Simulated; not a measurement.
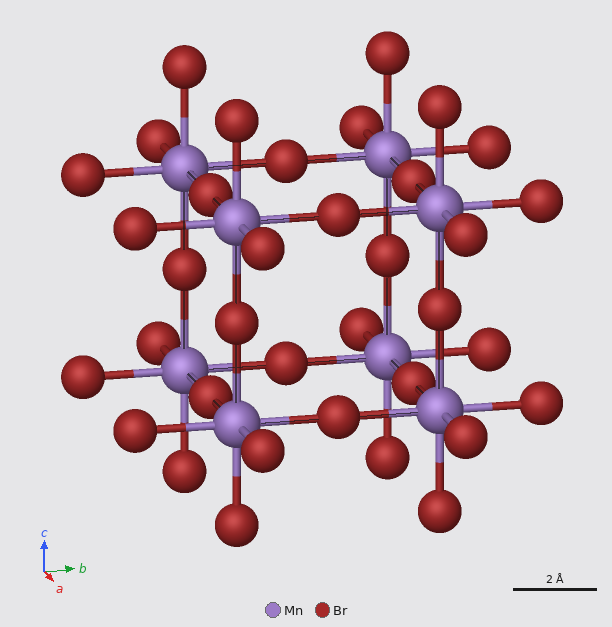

An orthographic ball-and-stick view of the structure, slightly off an axis. One conventional unit cell is framed, with atoms on its boundary repeated. The first bonded neighbours in the surrounding cells are also shown.

MnBr3, ReO₃ type, space group Pm-3m (No. 221), a = 5.090 Å, b = 5.090 Å, c = 5.090 Å, α = 90.00°, β = 90.00°, γ = 90.00°. The structure comes from a structure type filled with these elements by a generator (whether the compound takes this form wasn't checked). Earlier steps of the study, as a rule a relaxation of our own, may have changed the cell and positions, so they can lie some per cent off the listed ones. It was run through an electronic-structure code as a DFT input.

This one geometry was computed with an electronic-structure code (DFT, plane waves, PAW) at five levels of theory: PBE, LDA, PBE with spin-orbit coupling, r2SCAN and PBEsol.

**Which level gives the highest pressure at this volume, and what does that say about its equilibrium volume?**

Highest: PBE (0.0 GPa), PBE with spin-orbit coupling (0.1 GPa) and r2SCAN (0.0 GPa), which points to the largest equilibrium volume. Lowest, with the smallest volume: LDA (-3.6 GPa). Levels within 0.5 GPa of each other can't be told apart.

**How does the band gap change with the level of theory?**

All levels give a metal.

**Collect the results in a table.**

| level | cutoff (eV) | k-mesh of the run's cell | gap (eV) | pressure (GPa) | absolute moment (μB/atom) |
| --- | --- | --- | --- | --- | --- |
| PBE | 420 | 8×8×8 | metal | 0.0 | 1.10 |
| LDA | 420 | 8×8×8 | metal | -3.6 | 1.08 |
| PBE with spin-orbit coupling | 420 | 8×8×8 | metal | 0.1 | 1.10 |
| r2SCAN | 500 | 8×8×8 | metal | 0.0 | 1.16 |
| PBEsol | 420 | 8×8×8 | metal | -1.9 | 1.10 |

Gaps are taken on the k-mesh, the band path or extra points of each run.

Time and hardware: 5 timed runs behind this (inputs of 4 atoms) needed 6.7 s to 1.7 min of wall time each (median 26 s), on 2 threads of Arm Neoverse V2. Of these: PBEsol single point, 6.7 s; LDA single point, 7.2 s; r2SCAN single point, 26 s; PBE single point with spin-orbit coupling, 1.7 min. Launch command: `dft run input.yaml --threads 2 --pin off --max-ram 2662MiB --backend cpu --events-out ev --progress --plain --runs-dir out`. Each time covers all that its run computed. The hosts were shared with other jobs. The program was a development build.
